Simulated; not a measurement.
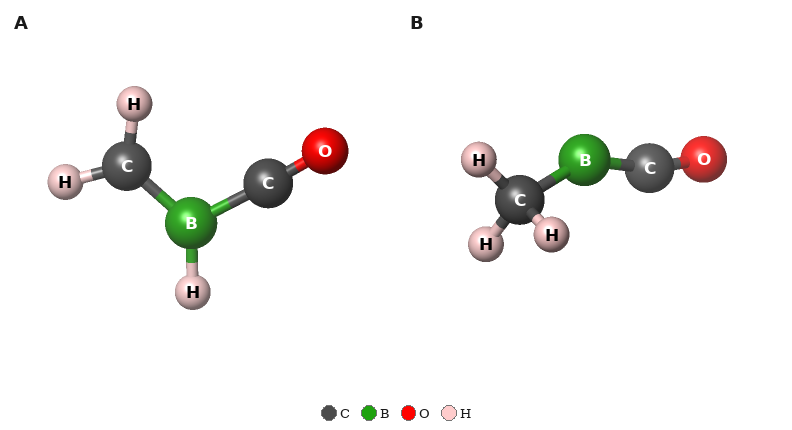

2 stationary structures of one formula. Geometries: PBE0-D4/def2-TZVP. Electronic energies: RHF-CCSD(T) (frozen core)/def2-TZVPP, without zero-point energy. No frequency run is at hand to confirm each as a minimum. Each is one conformer, not always the lowest.

> Which structure is the most stable?

A is lowest (Cs); B lies 1.629 eV above it.

Give E(B) − E(A) in eV at these levels too: PBE0-D4/def2-TZVPP; B3LYP-D4/def2-TZVPP; RHF-CCSD(T) (frozen core)/def2-TZVPP; PBE0-D4/def2-TZVP; ωB97M-V/def2-TZVPP; PBE-D4/def2-TZVPP; r2SCAN-D4/def2-TZVPP.

```tsv
level	E(B) − E(A) (eV)
PBE0-D4/def2-TZVPP	+1.549
B3LYP-D4/def2-TZVPP	+1.582
RHF-CCSD(T) (frozen core)/def2-TZVPP	+1.629
PBE0-D4/def2-TZVP	+1.552
ωB97M-V/def2-TZVPP	+1.535
PBE-D4/def2-TZVPP	+1.607
r2SCAN-D4/def2-TZVPP	+1.633
```

Run times: 14 timed runs behind this (inputs of 7 atoms) took 1.3 to 33 s of wall time each (median 3.4 s), on 2 threads of Arm Neoverse V1. The hosts were shared, and the program was a development build.
